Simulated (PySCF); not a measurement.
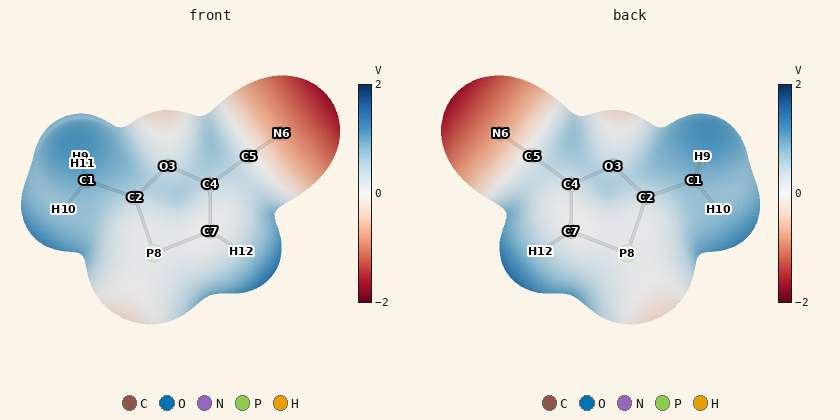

Figure 1: C$_{5}$H$_{4}$NOP. The electrostatic potential painted on the density surface at 0.002 e/bohr³, seen from the front and from behind; the colour scale runs from red (negative) to blue (positive).

Geometry: GFN2-xTB.

Computed with PBE0/def2-SVPD, SCF density, gas phase (PySCF 2.14.0).

```xyz
12

C    -2.2440    0.0330   -0.0480
C    -0.7933   -0.2955   -0.0876
O     0.0503    0.7128    0.1473
C     1.3309    0.3071    0.0943
C     2.3547    1.2441    0.3176
N     3.2172    1.9796    0.4929
C     1.5007   -1.0246   -0.1836
P    -0.0508   -1.8249   -0.3939
H    -2.4785    0.8105   -0.7753
H    -2.8293   -0.8551   -0.2687
H    -2.5200    0.4083    0.9377
H     2.4633   -1.4959   -0.2587
```

Which sites attract a positive test charge, and which a negative one?

A positive charge is drawn to the negative regions and a negative charge to the positive ones. The most negative region (about −1.7 V, or −39 kcal/mol for a unit charge) lies over N6, the most positive (about +1.4 V, or +32 kcal/mol for a unit charge) over H12. N6 is a likely acceptor of a hydrogen bond.

What dipole moment does the calculation give?

Its dipole moment is 3.93 D.

Timing: the TDDFT PBE0/def2-SVPD run behind this (12 atoms in its input) needed 87 s on one thread (processor not recorded).
